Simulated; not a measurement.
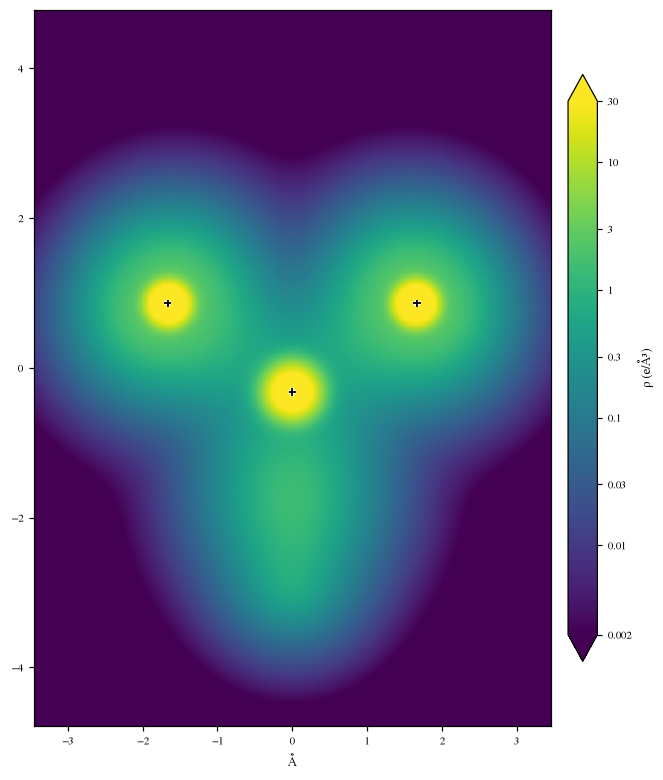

The electron density on a plane through atoms (crosses mark nuclei in the plane).

Theory: isolated molecule in a Gaussian basis; Kohn-Sham density functional theory, functional PBE0.

Candidates:
A. H5OSi2 (SMILES [SiH2]O[SiH3]) (doublet)
B. CHCl2Si (SMILES [CH]=[Si](Cl)Cl) (doublet)
C. CH10SSi3

> Which system is this?

Candidate B: CHCl2Si on the plane of atoms Cl2, Si4 and Cl3, which holds Cl and Si. Si–Cl (2.04 Å): ρ at the midpoint is about 0.92 e/Å³.

Cost: 3 timed runs behind this (inputs of 5 to 15 atoms) needed 10 to 13 s of wall time each, on 1 to 2 threads of Intel Xeon Platinum 8259CL (Skylake/Cascade Lake). The hosts were shared, and the program was a development build.
